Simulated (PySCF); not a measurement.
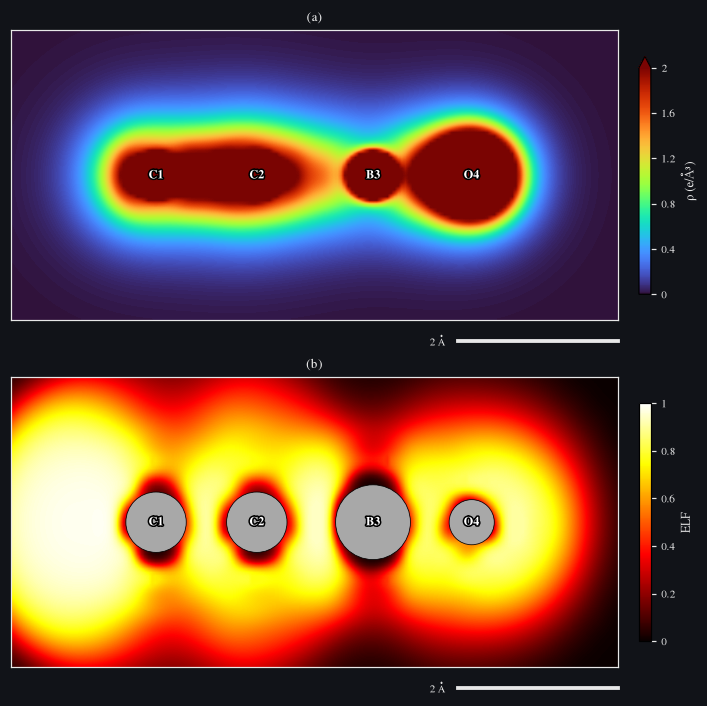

Figure 1: C₂BO (SMILES [C-]#CB=O) (charge −1). (a) electron density; (b) ELF on a plane that holds the molecular axis. Grey discs cover the atomic cores in the ELF map.

Geometry: B3LYP-D3(BJ)/def2-SVPD.

Computed with PySCF 2.14.0, Gaussian-basis quantum chemistry of an isolated molecule with PySCF, energy and nuclear gradient, functional PBE0.

```json
{"atom": "C", "x (Å)": "0.0000", "y (Å)": "0.0000", "z (Å)": "-1.9761"}
{"atom": "C", "x (Å)": "0.0000", "y (Å)": "0.0000", "z (Å)": "-0.7187"}
{"atom": "B", "x (Å)": "0.0000", "y (Å)": "0.0000", "z (Å)": "0.7315"}
{"atom": "O", "x (Å)": "0.0000", "y (Å)": "0.0000", "z (Å)": "1.9633"}
```

Question: Describe what can be read from this map.

Answer: The section cuts through C, B and O sites.
B–O (1.23 Å): the density is about 2.9 e/Å³ at the midpoint; the ELF peaks at about 0.85 between the atoms; a polar covalent bond.
C–C (1.26 Å): ρ is about 2.7 e/Å³ halfway; the ELF peaks at about 0.90 between the atoms: a short, multiple covalent bond.
C–B (1.45 Å): the density is about 1.6 e/Å³ at the midpoint; the ELF peaks at about 0.95 between the atoms: a covalent bond.
The ELF also peaks beside O4 and C1, away from the bonds: lone-pair regions.

Run time: the PySCF run behind this (4 atoms in its input) took 6.6 s on 2 threads of Intel Xeon at 2.6 GHz (Ice Lake). The host was shared, so the time is rough.
